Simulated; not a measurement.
# BiAs: a trial structure relaxed, part 2 of 2

Where does BiAs go from the start given, CaSi type (Cmcm, No. 63)?

DFT PBE, scalar-relativistic, plane waves, PAW. The steps go on from the part before.

### 4 The relaxation (candidate A)

The input, input.yaml:

```yaml
crystal:
  lattice:
    - [2.1330812394, -6.1067539557, 0.0]
    - [2.1330812394, 6.1067539557, 0.0]
    - [0.0, 0.0, 4.3191222008]
  atoms:
    - { symbol: Bi, position: [0.6376456794, 0.3623543206, 0.25] }
    - { symbol: Bi, position: [0.3623543206, 0.6376456794, 0.75] }
    - { symbol: As, position: [0.8644308802, 0.1355691198, 0.25] }
    - { symbol: As, position: [0.1355691198, 0.8644308802, 0.75] }
basis:
  ecutwfc: 420
kpoints:
  mp_grid: { grid: [12, 12, 12] }
hamiltonian:
  xc: pbe
scf:
  occupations: { method: gaussian, width: 0.1 }
output:
  forces: true
  stress: true
  eigenvalues: true
relax:
  adjacent_minimum: "off"
  f_tol: 0.01
  max_steps: 80
  cell: { stress_tol: 0.05 }
```

On the command line:

```sh
$ dft run input.yaml --threads 1 --pin off --max-ram 2560MiB --backend cpu --events-out ev --progress --plain --runs-dir out
```

Log:

```text
Warning: RAYON_NUM_THREADS=1 ignored (pool sized by the plan → 1); use --threads N
Engine: dft, aarch64-unknown-linux-gnu
Pseudopotentials: kind: paw
Pseudopotential: Bi, paw, valence charge 15, recommended cutoff 420 eV (normal), Bi.paw
Pseudopotential: As, paw, valence charge 15, recommended cutoff 420 eV (normal), As.paw
Functional definition: PBE
  parameter kappa = 0.804
  parameter beta = 0.06672455060314922
  exchange = pbe_x(kappa = kappa, mu = beta*pi^2/3)
  correlation = pbe_c(beta = beta)
Crystal: 4 atoms, lattice volume = 112.524 Å³
Basis set: ecut = 420 eV, 2169 PW (Γ), exchange–correlation on 90×90×60 points (8 copies of the dense FFT grid, shifted against one another)
Bands: 36, of which v1, the nominal top of the filled ones, is band 30 counted from 1 (29 counted from 0)
Symmetry: 8 space group operations
Space group: Cmcm (ITA 63), of the structure as read, at distance tolerance 4.8e-5 Å
k-points: 301 of 1728
Non-local potential: Bi, projectors of the file, l = 0: 2, l = 1: 2, l = 2: 2, l = 3: 2
Non-local potential: As, projectors of the file, l = 0: 2, l = 1: 2, l = 2: 3, l = 3: 1
PAW form: soft (Blöchl's): semilocal exchange-correlation on the pseudo side does not see the compensation charge
PAW one-centre angular grid: Bi, 590 points (default); XC on 64 Gauss nodes
PAW one-centre angular grid: As, 590 points (default); XC on 64 Gauss nodes
Initial density: superposition of atomic densities (neutral atoms: chi_scale 0, normalization atom), corrected by the library's trained network
Initial wavefunctions: pseudopotential atomic-orbital guess
Functional: x = pbe(κ = 0.804, μ = 0.2195149727645171), c = pbe(β = 0.06672455060314922)
SCF iter   1: F=—  HF=-34505.089055 eV  |F-HF|=—  |Δ(HF+E_count)|=         —  Δρ=1.71e-3  dr2=6.09e-3  ethr=1.77e-3  ⟨swp⟩=6.9  Hψ=44198  notcnv=0  defer=3
preconditioner: auto → Kerker (q_TF=auto, 2.457 Å⁻¹)  [metal: Δε(μ)=0.005 eV  Ē_g=8.430 eV  σ=0.100 eV  W_gap=0.03  n_scr=26 (ndim 8)  ℏωp=15.7 eV  f_vac=0.000  D(μ)=1.53/eV (n_scr^D=8)]
SCF iter   2: F=—  HF=-34505.086830 eV  |F-HF|=—  |Δ(HF+E_count)|=   2.23e-3  Δρ=9.09e-4  dr2=1.62e-3  ethr=1.01e-5  ⟨swp⟩=2.4  Hψ=21294  notcnv=0  defer=4
SCF iter   3: F=—  HF=-34505.086799 eV  |F-HF|=—  |Δ(HF+E_count)|=   3.14e-5  Δρ=3.34e-4  dr2=2.16e-4  ethr=2.69e-6  ⟨swp⟩=2.0  Hψ=19299  notcnv=0  defer=4
SCF iter   4: F=—  HF=-34505.086735 eV  |F-HF|=—  |Δ(HF+E_count)|=   6.36e-5  Δρ=1.66e-4  dr2=3.82e-5  ethr=3.60e-7  ⟨swp⟩=2.0  Hψ=19467  notcnv=0  defer=4
SCF iter   5: F=—  HF=-34505.086749 eV  |F-HF|=—  |Δ(HF+E_count)|=   1.34e-5  Δρ=6.68e-5  dr2=8.77e-6  ethr=6.36e-8  ⟨swp⟩=2.0  Hψ=19461  notcnv=0  defer=4
SCF iter   6: F=—  HF=-34505.086748 eV  |F-HF|=—  |Δ(HF+E_count)|=   8.50e-7  Δρ=3.41e-5  dr2=1.57e-6  ethr=1.46e-8  ⟨swp⟩=2.0  Hψ=13205  notcnv=0  defer=4
SCF iter   7: F=-34505.086748 eV  HF=-34505.086748 eV  |F-HF|=1.66e-8  |Δ(HF+E_count)|=   4.92e-8  Δρ=7.37e-6  dr2=8.22e-8  ethr=1.67e-10  ⟨swp⟩=8.0  Hψ=56858  notcnv=0
SCF 1 converged in 7 iterations: F = -34505.086748 eV  dr2 = 8.22e-8
relax step   1: F+E_penalty+E_count = -34505.08674775 eV  Δ(F+E_penalty+E_count) = +0.000e0 eV  max|allowed force component| = 1.220e-1 eV/Å  Δτ_max = 0.0000 Å  P = +0.240 GPa  Ω = 112.524 Å³  (7 SCF iters, dr2 threshold 1.00e-7 eV, accepted)
Crystal: 4 atoms, lattice volume = 112.099 Å³
Initial density: handed on by an earlier stage of this run
Initial wavefunctions: those handed on with the density
iter 1 solved again at ethr=3.80e-6 eV; its pass at ethr=3.10e-3 eV (dr2=2.28e-3 eV) is discarded
SCF iter   1: F=—  HF=-34505.091115 eV  |F-HF|=—  |Δ(HF+E_count)|=         —  Δρ=1.58e-3  dr2=1.98e-3  ethr=3.80e-6  ⟨swp⟩=2.8  Hψ=51914  notcnv=0
preconditioner: auto → Kerker (q_TF=auto, 2.458 Å⁻¹)  [metal: Δε(μ)=0.012 eV  Ē_g=8.383 eV  σ=0.100 eV  W_gap=0.07  n_scr=26 (ndim 8)  ℏωp=15.7 eV  f_vac=0.000  D(μ)=1.50/eV (n_scr^D=4)]
SCF iter   2: F=—  HF=-34505.090973 eV  |F-HF|=—  |Δ(HF+E_count)|=   1.42e-4  Δρ=9.49e-4  dr2=9.36e-4  ethr=3.30e-6  ⟨swp⟩=1.0  Hψ=10836  notcnv=0
SCF iter   3: F=—  HF=-34505.090852 eV  |F-HF|=—  |Δ(HF+E_count)|=   1.21e-4  Δρ=1.64e-4  dr2=1.13e-4  ethr=1.56e-6  ⟨swp⟩=2.8  Hψ=19328  notcnv=0
SCF iter   4: F=—  HF=-34505.090830 eV  |F-HF|=—  |Δ(HF+E_count)|=   2.21e-5  Δρ=1.04e-4  dr2=4.07e-5  ethr=1.89e-7  ⟨swp⟩=2.0  Hψ=19854  notcnv=0
SCF iter   5: F=—  HF=-34505.090825 eV  |F-HF|=—  |Δ(HF+E_count)|=   4.80e-6  Δρ=3.71e-5  dr2=4.46e-6  ethr=6.78e-8  ⟨swp⟩=2.0  Hψ=12750  notcnv=0
SCF iter   6: F=-34505.090825 eV  HF=-34505.090825 eV  |F-HF|=6.28e-8  |Δ(HF+E_count)|=   1.36e-7  Δρ=1.00e-5  dr2=2.81e-7  ethr=6.67e-10  ⟨swp⟩=4.3  Hψ=45444  notcnv=0
SCF 2 converged in 6 iterations: F = -34505.090825 eV  dr2 = 2.81e-7
relax step   2: F+E_penalty+E_count = -34505.09082467 eV  Δ(F+E_penalty+E_count) = -4.077e-3 eV  max|allowed force component| = 8.682e-2 eV/Å  Δτ_max = 0.0461 Å  P = -0.265 GPa  Ω = 112.099 Å³  energy of the carried Pulay correction = +7.774e-5 eV  (6 SCF iters, dr2 threshold 4.00e-7 eV, accepted)
Crystal: 4 atoms, lattice volume = 111.500 Å³
iter 1 solved again at ethr=3.35e-5 eV; its pass at ethr=3.10e-3 eV (dr2=2.01e-2 eV) is discarded
SCF iter   1: F=—  HF=-34505.097966 eV  |F-HF|=—  |Δ(HF+E_count)|=         —  Δρ=5.45e-3  dr2=2.01e-2  ethr=3.35e-5  ⟨swp⟩=1.5  Hψ=50247  notcnv=0
preconditioner: auto → Kerker (q_TF=auto, 2.461 Å⁻¹)  [metal: Δε(μ)=0.012 eV  Ē_g=8.321 eV  σ=0.100 eV  W_gap=0.07  n_scr=26 (ndim 8)  ℏωp=15.7 eV  f_vac=0.000  D(μ)=0.78/eV (n_scr^D=2)]
SCF iter   2: F=—  HF=-34505.096264 eV  |F-HF|=—  |Δ(HF+E_count)|=   1.70e-3  Δρ=3.24e-3  dr2=8.29e-3  ethr=3.34e-5  ⟨swp⟩=1.0  Hψ=10836  notcnv=0
SCF iter   3: F=—  HF=-34505.095180 eV  |F-HF|=—  |Δ(HF+E_count)|=   1.08e-3  Δρ=3.90e-4  dr2=2.92e-4  ethr=1.38e-5  ⟨swp⟩=2.3  Hψ=19926  notcnv=0
SCF iter   4: F=—  HF=-34505.095177 eV  |F-HF|=—  |Δ(HF+E_count)|=   3.55e-6  Δρ=1.11e-4  dr2=2.99e-5  ethr=4.87e-7  ⟨swp⟩=3.0  Hψ=19972  notcnv=0
SCF iter   5: F=—  HF=-34505.095179 eV  |F-HF|=—  |Δ(HF+E_count)|=   2.25e-6  Δρ=5.29e-5  dr2=7.25e-6  ethr=4.99e-8  ⟨swp⟩=2.0  Hψ=19876  notcnv=0
SCF iter   6: F=—  HF=-34505.095176 eV  |F-HF|=—  |Δ(HF+E_count)|=   2.71e-6  Δρ=2.54e-5  dr2=1.06e-6  ethr=1.21e-8  ⟨swp⟩=2.0  Hψ=19875  notcnv=0
SCF iter   7: F=-34505.095176 eV  HF=-34505.095176 eV  |F-HF|=1.34e-8  |Δ(HF+E_count)|=   1.79e-7  Δρ=7.21e-6  dr2=1.13e-7  ethr=6.67e-10  ⟨swp⟩=6.3  Hψ=43546  notcnv=0
SCF 3 converged in 7 iterations: F = -34505.095176 eV  dr2 = 1.13e-7
relax step   3: F+E_penalty+E_count = -34505.09517639 eV  Δ(F+E_penalty+E_count) = -4.352e-3 eV  max|allowed force component| = 8.183e-2 eV/Å  Δτ_max = 0.1263 Å  P = -0.110 GPa  Ω = 111.500 Å³  energy of the carried Pulay correction = +1.880e-4 eV  (7 SCF iters, dr2 threshold 4.00e-7 eV, accepted)
[... 11 lines left out ...]
relax step   4: F+E_penalty+E_count = -34505.09778935 eV  Δ(F+E_penalty+E_count) = -2.613e-3 eV  max|allowed force component| = 2.215e-2 eV/Å  Δτ_max = 0.0783 Å  P = +0.009 GPa  Ω = 112.006 Å³  energy of the carried Pulay correction = +9.493e-5 eV  (7 SCF iters, dr2 threshold 4.00e-7 eV, accepted)
[... 12 lines left out ...]
relax step   5: F+E_penalty+E_count = -34505.09727637 eV  Δ(F+E_penalty+E_count) = +5.130e-4 eV  max|allowed force component| = 5.493e-3 eV/Å  Δτ_max = 0.0325 Å  P = -0.140 GPa  Ω = 112.247 Å³  energy of the carried Pulay correction = +5.066e-5 eV  (7 SCF iters, dr2 threshold 3.07e-8 eV, rejected (line search))
[... 13 lines left out ...]
relax step   6: F+E_penalty+E_count = -34505.09906636 eV  Δ(F+E_penalty+E_count) = -1.277e-3 eV  max|allowed force component| = 9.321e-3 eV/Å  Δτ_max = 0.0204 Å  P = +0.005 GPa  Ω = 111.960 Å³  energy of the carried Pulay correction = +1.033e-4 eV  (9 SCF iters, accepted)
[... 13 lines left out ...]
relax step   7: F+E_penalty+E_count = -34505.09924267 eV  Δ(F+E_penalty+E_count) = -1.763e-4 eV  max|allowed force component| = 3.226e-3 eV/Å  Δτ_max = 0.0138 Å  P = -0.002 GPa  Ω = 111.978 Å³  energy of the carried Pulay correction = +1.001e-4 eV  (9 SCF iters, accepted)
Initial wavefunctions: pseudopotential atomic-orbital guess (no wavefunctions were taken with the density)
iter 1 solved again at ethr=1.21e-7 eV; its pass at ethr=3.10e-3 eV (dr2=7.25e-5 eV) is discarded
SCF iter   1: F=—  HF=-34505.099144 eV  |F-HF|=—  |Δ(HF+E_count)|=         —  Δρ=2.33e-5  dr2=2.29e-8  ethr=1.21e-7  ⟨swp⟩=3.2  Hψ=73299  notcnv=0
eigensolver tolerance schedule: the retry pair's looser diagonalisation over-reported the residual by 3160.62 of it (diagonalisation noise at 0.14 of the residual, at the tolerance the schedule requests for it); recorded, not acted on — ethr = c·dr2/N_el stays at c = 1.0e-1
preconditioner: auto → Kerker (q_TF=auto, 2.459 Å⁻¹)  [metal: Δε(μ)=0.009 eV  Ē_g=8.347 eV  σ=0.100 eV  W_gap=0.05  n_scr=26 (ndim 8)  ℏωp=15.7 eV  f_vac=0.000  D(μ)=0.94/eV (n_scr^D=2)]
SCF iter   2: F=—  HF=-34505.099143 eV  |F-HF|=—  |Δ(HF+E_count)|=   1.63e-6  Δρ=1.18e-5  dr2=5.46e-9  ethr=3.82e-11  ⟨swp⟩=3.1  Hψ=27419  notcnv=0
SCF iter   3: F=—  HF=-34505.099144 eV  |F-HF|=—  |Δ(HF+E_count)|=   1.64e-6  Δρ=1.47e-6  dr2=2.75e-10  ethr=9.10e-12  ⟨swp⟩=2.9  Hψ=20794  notcnv=0
SCF iter   4: F=—  HF=-34505.099144 eV  |F-HF|=—  |Δ(HF+E_count)|=   2.13e-8  Δρ=2.11e-7  dr2=1.47e-11  ethr=1.00e-12  ⟨swp⟩=6.4  Hψ=48733  notcnv=0
SCF iter   5: F=-34505.099144 eV  HF=-34505.099144 eV  |F-HF|=1.46e-10  |Δ(HF+E_count)|=  1.60e-10  Δρ=1.34e-7  dr2=5.04e-12  ethr=1.00e-12  ⟨swp⟩=4.1  Hψ=37583  notcnv=0
SCF 8 converged in 5 iterations: F = -34505.099144 eV  dr2 = 5.04e-12
relax step   8: F+E_penalty+E_count = -34505.09914424 eV  Δ(F+E_penalty+E_count) = +9.843e-5 eV  max|allowed force component| = 3.230e-3 eV/Å  Δτ_max = 0.0000 Å  P = -0.002 GPa  Ω = 111.978 Å³  stress off target by 1.39e-2 GPa  SCF on the basis re-selected at this cell (its energy is not comparable with the rows above)  (5 SCF iters)
basis re-selected at this cell: Δ(F+E_penalty+E_count) = +9.843e-5 eV, ΔP = +0.000 GPa vs the last step (what re-selecting the basis moved, of the pressure what is left beyond the Pulay correction that the steps carried, after the strain that the cell walked since its last selection, with what the two solves' SCF thresholds leave and, on support functions, any second-order correction that the steps lacked; it is no measure of the basis error at this ecutwfc). This SCF's stress stands 1.39e-2 GPa from its target on what of the cell is left free (relax.cell.stress_tol is 5.00e-2 GPa) and its largest allowed force component is 3.23e-3 eV/Å (relax.f_tol is 1.00e-2 eV/Å): within both
SCF converged after 5 iterations
Free energy (F): -34505.099144 eV
Harris-Foulkes:  -34505.099144 eV  (|F-HF|=1.46e-10)
Internal energy: -34505.094430 eV  (E = F + TS)
E sigma→0 (E₀):  -34505.096787 eV
Entropy (-TS):   -0.004714 eV (-1.179 meV/atom)
Fermi energy:    10.044492 eV
--- Per-component energies (eV) ---
  E_band       = -672.938985
  E_kinetic    = 807.377282
  E_local      = -6507.087618  (includes V_loc(G=0)·N_el)
  E_nonlocal   = -220.580225
  E_hartree    = 2899.864980
  E_xc         = -460.598443
  E_vxc        = -446.221669  (∫ρ·V_xc dr)
  E_paw        = -24995.318938  (= ΣΔE_a)
  E_vpaw       = -106.156013  (= ΣTr[D̂ρ^β])
  E_aug_tail   = -0.000875  (compensation charges beyond the density's cutoff)
  E_ewald      = -6028.750593
  E_smearing   = -0.004714  (= −TS)
  E_closure    = -0.000000  (closes the sum)
  Σ components = -34505.099144   (vs F -34505.099144, Δ=0.00e0)
--- Forces (eV/Å), atoms counted from 1 ---
  atom   1  Bi     0.00000000     0.00323022     0.00000000
  atom   2  Bi     0.00000000    -0.00323022     0.00000000
  atom   3  As     0.00000000     0.00222766     0.00000000
  atom   4  As     0.00000000    -0.00222766     0.00000000
  max |Σ_I F_I| component: 0.00e0 eV/Å
--- Stress (GPa, compression-positive) ---
       -0.003462       0.000000       0.000000
        0.000000       0.011037       0.000000
        0.000000       0.000000      -0.013929
  P = ⅓ Tr σ = -0.0021 GPa (-0.021 kbar)
--- Band table (eV; the first three rows and the last of 301) ---
  k-point 0: bands = ["-25.2371", "-25.2367", "-25.2341", "-25.2341", "-25.2336", "-25.2315", "-25.2290", "-25.2285", "-25.2278", "-25.2278", "-12.9166", "-12.9121", "-12.9067", "-12.9048", "-12.8947", "-12.8912", "-12.8838", "-12.8821", "-12.8630", "-12.8555", "-3.4641", "-1.0748", "1.2572", "2.9828", "5.0413", "6.5741", "7.2561", "8.0400", "8.5929", "9.7035", "13.3660", "13.6627", "13.7684", "14.0433", "14.1503", "14.3964"]
  k-point 1: bands = ["-25.2371", "-25.2367", "-25.2341", "-25.2341", "-25.2336", "-25.2315", "-25.2290", "-25.2285", "-25.2278", "-25.2277", "-12.9152", "-12.9118", "-12.9074", "-12.9045", "-12.8941", "-12.8936", "-12.8820", "-12.8819", "-12.8629", "-12.8564", "-3.4140", "-1.0296", "1.1022", "2.8801", "5.0694", "6.6934", "7.3209", "8.1026", "8.6620", "9.5820", "13.4273", "13.6802", "13.7191", "13.7289", "13.8670", "14.2277"]
  k-point 2: bands = ["-25.2370", "-25.2367", "-25.2341", "-25.2341", "-25.2335", "-25.2317", "-25.2289", "-25.2285", "-25.2278", "-25.2277", "-12.9127", "-12.9095", "-12.9093", "-12.9038", "-12.8981", "-12.8925", "-12.8817", "-12.8786", "-12.8628", "-12.8590", "-3.2644", "-0.8962", "0.6932", "2.5849", "5.1745", "6.9998", "7.5140", "8.2888", "8.8586", "9.2434", "12.9318", "12.9929", "13.3539", "13.5579", "13.6824", "14.0710"]
  k-point 300: bands = ["-25.2366", "-25.2366", "-25.2340", "-25.2340", "-25.2326", "-25.2326", "-25.2286", "-25.2286", "-25.2277", "-25.2277", "-12.9117", "-12.9117", "-12.9044", "-12.9044", "-12.8913", "-12.8913", "-12.8736", "-12.8736", "-12.8689", "-12.8689", "-1.4440", "-1.4440", "-0.0815", "-0.0815", "8.6204", "8.6204", "8.9758", "8.9758", "9.3059", "9.3059", "10.4636", "10.4636", "11.1860", "11.1860", "11.7492", "11.7492"]
--- Relaxed structure (7 steps of the walk, 6 accepted, 1 SCFs on fresh bases) ---
  F+E_penalty+E_count = -34505.09914424 eV   max|allowed force component| = 3.230e-3 eV/Å   (the final SCF, on the basis selected at the relaxed cell)
  cell:  # Å, volume = 111.9777 Å³
    - [2.1235482417484457, -6.092180371175537, 0.0]
    - [2.1235482417484457, 6.092180371175537, 0.0]
    - [0.0, 0.0, 4.327793910892362]
  atoms:
    - { symbol: Bi, position: [0.6448959844752924, 0.3551040155247076, 0.24999999999999997] }
    - { symbol: Bi, position: [0.3551040155247076, 0.6448959844752924, 0.7499999999999999] }
    - { symbol: As, position: [0.8749402376296305, 0.12505976237036948, 0.24999999999999997] }
    - { symbol: As, position: [0.12505976237036948, 0.8749402376296305, 0.7499999999999999] }
```

Run time: 12 min. Hardware: 1 thread of Arm Neoverse V1, shared host; peak memory 1 GiB.

The steps of the relaxation:

| step | energy from step 1 (eV/cell) | largest force component (eV/Å) | pressure (GPa) | volume (Å³) |
| --- | --- | --- | --- | --- |
| 1 | 0.0000 | 0.1220 | 0.24 | 112.52 |
| 2 | -0.0041 | 0.0868 | -0.26 | 112.10 |
| 3 | -0.0084 | 0.0818 | -0.11 | 111.50 |
| 4 | -0.0110 | 0.0222 | 0.01 | 112.01 |
| 5 | -0.0105 | 0.0055 | -0.14 | 112.25 |
| 6 | -0.0123 | 0.0093 | 0.00 | 111.96 |
| 7 | -0.0125 | 0.0032 | 0.00 | 111.98 |
| 8 | -0.0124 | 0.0032 | 0.00 | 111.98 |

Step 1 is the start. Step 8 repeats the geometry before it on a plane-wave basis chosen anew for that cell, so its energy need not be comparable with the rows above. Step 5 was tried and not accepted.

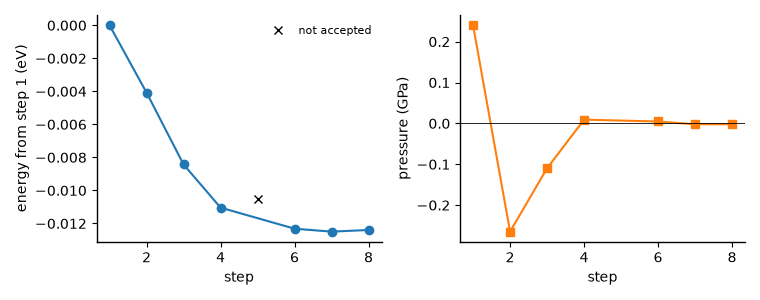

Energy and pressure along the relaxation.

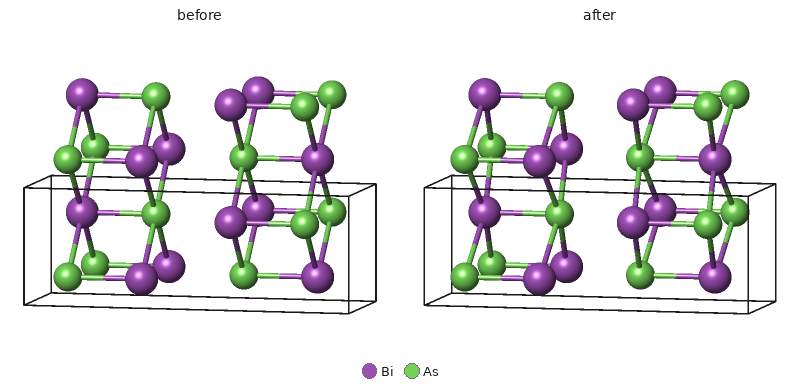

The structure before (left) and after (right) the relaxation, drawn at the same scale.

Lengths and angles in the start's conventional setting:

|  | before | after | change |
| --- | --- | --- | --- |
| a (Å) | 4.266 | 4.247 | -0.4 % |
| b (Å) | 12.214 | 12.184 | -0.2 % |
| c (Å) | 4.319 | 4.328 | +0.2 % |
| volume (Å³/atom) | 28.13 | 27.99 | -0.5 % |
| shortest distance (Å) | 2.770 | 2.803 | +1.2 % |
| space group (0.01 Å) | Cmcm | Cmcm | same |

Forces and stress were held to the start's 8 operations: a distortion of lower symmetry was not tested.

### 5 Changed: xc revpbe, occupations.method fermi_dirac, ecutwfc left out

The input, input.yaml:

```yaml
crystal:
  lattice:
    - [2.1235482417, -6.0921803712, 0.0]
    - [2.1235482417, 6.0921803712, 0.0]
    - [0.0, 0.0, 4.3277939109]
  atoms:
    - { symbol: Bi, position: [0.6448959845, 0.3551040155, 0.25] }
    - { symbol: Bi, position: [0.3551040155, 0.6448959845, 0.75] }
    - { symbol: As, position: [0.8749402376, 0.1250597624, 0.25] }
    - { symbol: As, position: [0.1250597624, 0.8749402376, 0.75] }
kpoints:
  mp_grid: { grid: [12, 12, 12] }
hamiltonian:
  xc: revpbe
scf:
  occupations: { method: fermi_dirac, width: 0.1 }
output:
  forces: true
  eigenvalues: true
  stress: true
```

On the command line:

```sh
$ dft run input.yaml --threads 1 --pin off --max-ram 2560MiB --backend cpu --events-out ev --progress --plain --runs-dir out
```

Log (excerpt; [...] marks lines left out):

```text
Warning: RAYON_NUM_THREADS=1 ignored (pool sized by the plan → 1); use --threads N
[...]
[... 3 set-up lines as earlier in the session ...]
Functional definition: revPBE
[...]
Crystal: 4 atoms, lattice volume = 111.978 Å³
Basis set: ecut = 420 eV, 2169 PW (Γ), exchange–correlation on 90×90×60 points (8 copies of the dense FFT grid, shifted against one another)
Bands: 36, of which v1, the nominal top of the filled ones, is band 30 counted from 1 (29 counted from 0)
[... 2 set-up lines as earlier in the session ...]
k-points: 301 of 1728
[...]
SCF iter   1: F=—  HF=-34535.614879 eV  |F-HF|=—  |Δ(HF+E_count)|=         —  Δρ=2.68e-3  dr2=1.45e-2  ethr=1.77e-3  ⟨swp⟩=7.0  Hψ=44460  notcnv=0
[...]
SCF iter   8: F=-34535.610960 eV  HF=-34535.610960 eV  |F-HF|=3.20e-10  |Δ(HF+E_count)|=   4.23e-9  Δρ=3.46e-6  dr2=1.81e-8  ethr=1.67e-10  ⟨swp⟩=6.4  Hψ=44011  notcnv=0
[...]
SCF converged after 8 iterations
Free energy (F): -34535.610960 eV
[...]
E sigma→0 (E₀):  -34535.592138 eV
Entropy (-TS):   -0.037645 eV (-9.411 meV/atom)
Fermi energy:    10.159950 eV
[...]
--- Forces (eV/Å), atoms counted from 1 ---
  atom   1  Bi    -0.00000000     0.03160607     0.00000000
  atom   2  Bi     0.00000000    -0.03160607    -0.00000000
  atom   3  As    -0.00000000    -0.01065268     0.00000000
  atom   4  As     0.00000000     0.01065268    -0.00000000
[...]
--- Stress (GPa, compression-positive) ---
        1.025815      -0.000000       0.000000
       -0.000000       1.108074       0.000000
        0.000000       0.000000       1.108976
  P = ⅓ Tr σ = 1.0810 GPa (10.810 kbar)
--- Band table (eV; the first three rows and the last of 301) ---
[...]
```

Wall time 81 s (1 thread of Arm Neoverse V1, shared host); peak memory 0.97 GiB.

```tsv
run	ending	energy change	pressure (GPa)	gap (eV)	force (eV/Å)	cycles	time
step 4	converged	-	0.0	0.00	0.00	-	12 min
variant	converged	not comparable	1.1	0.00	0.03	8	81 s
```

After a change of functional the difference of the totals has no physical meaning; the pressure goes from 0.0 to 1.1 GPa and the largest force goes from 0.00 to 0.03 eV/Å. The smearing changed too.

### 6 What came out

The summary covers parts 1 to 2.

Formation energies count from the elements, computed with the same settings in runs not shown here.

Rows marked E are candidates relaxed earlier by the same steps.

```
candidate                               start  space group at the end  atoms  volume (Å³/atom)  energy above the lowest (meV/atom)  gap on the mesh (eV)  formation energy (eV/atom)
        A            CaSi type (Cmcm, No. 63)                    Cmcm      4             27.99                                 0.0                  0.00                      +0.069
       E1  CuAu (L1_0) type (P4/mmm, No. 123)                  P4/mmm      2             25.13                               184.1                  0.00                      +0.253
```

A (Cmcm) is lowest, 184 meV/atom under E1. The ranking holds among these candidates alone. The lowest formation energy here, +0.07 eV/atom, is positive, so the elements lie lower than the structures tried; another structure of the compound can lie lower. Spin-orbit coupling is left out for Bi.
